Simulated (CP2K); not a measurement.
# AlSiH5O (SMILES [OH][AlH][SiH3]) at PM6

Aim: the energy change on altering one bond length of AlSiH5O at PM6, from 2 runs. 

The results are computed with CP2K 2026.2.

3 further runs of the same task are left out: 1 that didn't finish, 2 set aside as unsound or not needed.

## (1) The system as given

AlSiH5O has 8 atoms, charge 0, and is taken as a singlet. As SMILES, `[OH][AlH][SiH3]`. The shape comes from GFN2-xTB, which is rough for such elements, and wasn't checked as a minimum. This is one conformer, not always the lowest.

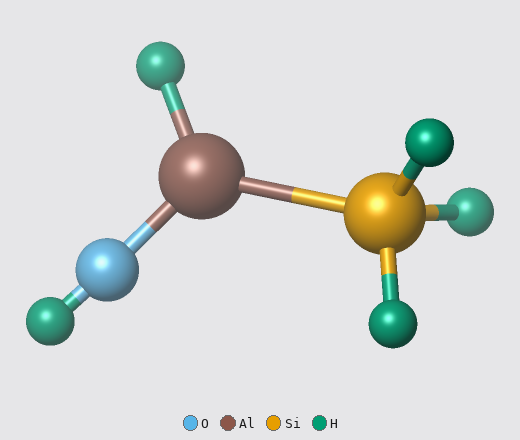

Viewed from a chosen angle; oxygen blue, aluminium brown, silicon amber, hydrogen teal.

## (2) A single-point energy at PM6

calc.inp reads:

```
&GLOBAL
   PROJECT_NAME calc
   RUN_TYPE ENERGY
   PRINT_LEVEL MEDIUM
&END GLOBAL

&FORCE_EVAL
   METHOD QUICKSTEP
   &DFT
      CHARGE 0
      MULTIPLICITY 1
      &QS
         METHOD PM6
         EPS_DEFAULT 1.0E-10
         &SE
            &COULOMB
               CUTOFF [angstrom] 50
               RC_RANGE [angstrom] 0
            &END COULOMB
            &EXCHANGE
               CUTOFF [angstrom] 50
               RC_RANGE [angstrom] 0
            &END EXCHANGE
         &END SE
      &END QS
      # isolated system
      &POISSON
         PERIODIC NONE
         POISSON_SOLVER ANALYTIC
      &END POISSON
      &SCF
         SCF_GUESS ATOMIC
         EPS_SCF 1.0E-06
         MAX_SCF 40
         &OT ON
            MINIMIZER DIIS
            PRECONDITIONER FULL_ALL
         &END OT
         &OUTER_SCF
            EPS_SCF 1.0E-06
            MAX_SCF 8
         &END OUTER_SCF
      &END SCF
      # extra output
      &PRINT
         &MOMENTS
            PERIODIC F
            REFERENCE COM
            MAX_MOMENT 1
         &END MOMENTS
         &MO_CUBES
            NLUMO 1
            NHOMO -1
            WRITE_CUBE F
         &END MO_CUBES
         &HIRSHFELD OFF
         &END HIRSHFELD
      &END PRINT
   &END DFT
   &SUBSYS
      # vacuum box
      &CELL
         ABC [angstrom] 16.8 16.4 15.5
         PERIODIC NONE
      &END CELL
      &COORD
         O      6.877250     8.712580     6.371495
         Al     8.394350     8.960650     6.957095
         Si     9.583360     7.201210     8.112635
         H      6.003280     8.614720     6.016275
         H      8.935170    10.395070     6.693185
         H     10.044610     7.502710     9.483725
         H     10.796720     6.675890     7.452255
         H      8.724060     6.004930     8.279385
      &END COORD
   &END SUBSYS
&END FORCE_EVAL
```

Started as:

```console
$ OMP_NUM_THREADS=1 cp2k.psmp -i calc.inp > calc.out 2>&1
```

What it wrote:

```text
CP2K| version string:                                       CP2K version 2026.2
[...]
 GLOBAL| Method name                                                        CP2K
[...]
 GLOBAL| Run type                                                         ENERGY
[...]
                             - Atoms:                                          8
[...]
                             - Spherical basis functions:                     27
[...]
 Number of electrons:                                                         18
[...]
     1 OT DIIS     0.15E+00    0.0     0.32486787       -14.4649635308 -1.45E+01
[...]
    35 OT DIIS     0.15E+00    0.0     0.00000086       -17.8239654145 -2.18E-11
  *** SCF run converged in    35 steps ***
  Core-core repulsion energy [eV]:                            630.81782085125224
  Core Hamiltonian energy [eV]:                              -792.27739110721870
  Two-electron integral energy [eV]:                         -647.11038896657317
  Electronic energy [eV]:                                   -1115.83258559050523
  Total energy [eV]:                                         -485.01476473925294
  Atomic reference energy [eV]:                               481.87905213912046
  Heat of formation [kcal/mol]:                               -72.31125613165067
[...]
 SE_DIPOLE| Moment [Debye]          0.33471067      -0.11760603       0.21367101
 SE_DIPOLE| Derivative [a.u.]       0.00000000       0.00000000       0.00000000
 *** WARNING in qs_scf_post_se.F:140 :: Printing of MO cube files not ***
 *** implemented for Semi-Empirical method.                           ***
 ENERGY| Total FORCE_EVAL ( QS ) energy [hartree]            -17.823965414474639
[...]
```

Wall time 1 s (1 thread of Intel Xeon 6975P-C (Granite Rapids), shared host); peak memory 0.19 GiB.

## (3) The distorted shape at the same level

gas.inp reads:

```
&GLOBAL
 PROJECT_NAME gas
 RUN_TYPE ENERGY
 PRINT_LEVEL MEDIUM
&END GLOBAL
&FORCE_EVAL
 METHOD QS
 &DFT
  &QS
   METHOD PM6
   EPS_DEFAULT 1.0E-10
   &SE
    &COULOMB
     CUTOFF [angstrom] 50
     RC_RANGE [angstrom] 0
    &END COULOMB
    &EXCHANGE
     CUTOFF [angstrom] 50
     RC_RANGE [angstrom] 0
    &END EXCHANGE
   &END SE
  &END QS
  &POISSON
   PERIODIC NONE
   POISSON_SOLVER ANALYTIC
  &END POISSON
  &SCF
   SCF_GUESS ATOMIC
   EPS_SCF 1.0E-06
   MAX_SCF 40
   &OT
    MINIMIZER DIIS
    PRECONDITIONER FULL_ALL
   &END OT
   &OUTER_SCF
    EPS_SCF 1.0E-06
    MAX_SCF 8
   &END OUTER_SCF
  &END SCF
  &PRINT
   &MOMENTS
    PERIODIC F
    REFERENCE COM
    MAX_MOMENT 1
   &END MOMENTS
   &MO_CUBES
    NLUMO 1
    NHOMO -1
    WRITE_CUBE F
   &END MO_CUBES
   &HIRSHFELD OFF
   &END HIRSHFELD
  &END PRINT
 &END DFT
 &SUBSYS
  &CELL
   ABC 16.8 16.4 16.3
   PERIODIC NONE
  &END CELL
  &COORD
   O      6.877250     8.712580     6.360164
   Al     8.394350     8.960650     6.945764
   Si     9.583360     7.201210     8.101304
   H      6.003280     8.614720     6.004944
   H      8.935170    10.395070     6.681854
   H     10.321363     7.683612    10.295057
   H     10.796720     6.675890     7.440924
   H      8.724060     6.004930     8.268054
  &END COORD
 &END SUBSYS
&END FORCE_EVAL
```

Started as:

```console
$ OMP_NUM_THREADS=1 cp2k.psmp gas.inp > gas.out
```

What it wrote:

```text
CP2K| version string:                                       CP2K version 2026.2
[...]
 GLOBAL| Method name                                                        CP2K
[...]
 GLOBAL| Run type                                                         ENERGY
[...]
                             - Atoms:                                          8
[...]
                             - Spherical basis functions:                     27
[...]
 Number of electrons:                                                         18
[...]
     1 OT DIIS     0.15E+00    0.0     0.32266816       -14.4385826566 -1.44E+01
[...]
    37 OT DIIS     0.15E+00    0.0     0.00000080       -17.7230217836 -1.79E-11
  *** SCF run converged in    37 steps ***
  Core-core repulsion energy [eV]:                            615.79237507262962
  Core Hamiltonian energy [eV]:                              -788.79552599982514
  Two-electron integral energy [eV]:                         -618.52959584625773
  Electronic energy [eV]:                                   -1098.06032392295401
  Total energy [eV]:                                         -482.26794885032439
  Atomic reference energy [eV]:                               481.87905213912046
  Heat of formation [kcal/mol]:                                -8.96817192093252
[...]
 SE_DIPOLE| Moment [Debye]          0.10090839      -0.18741682      -0.47540123
 SE_DIPOLE| Derivative [a.u.]       0.00000000       0.00000000       0.00000000
 *** WARNING in qs_scf_post_se.F:140 :: Printing of MO cube files not ***
 *** implemented for Semi-Empirical method.                           ***
 ENERGY| Total FORCE_EVAL ( QS ) energy [hartree]            -17.723021783551335
[...]
```

It took 1 s on 1 thread of Intel Xeon 6975P-C (Granite Rapids), shared host; peak memory 0.19 GiB.

## (4) Summary of results

Level: PM6.

```
                                                          quantity           value
                                         first shape: total energy    -17.82397 Eh
                                        first shape: dipole moment          0.41 D
                                    first shape: heat of formation  -72.3 kcal/mol
                                     distorted shape: total energy    -17.72302 Eh
                                    distorted shape: dipole moment          0.52 D
                                distorted shape: heat of formation   -9.0 kcal/mol
energy change with the Si3–H6 bond stretched from 1.478 to 2.364 Å        2.747 eV
```

What this shows: With the Si3–H6 bond stretched from 1.478 to 2.364 Å the energy rises by 2.75 eV (63 kcal/mol). The first shape isn't relaxed at this level, so the change isn't measured from a minimum.
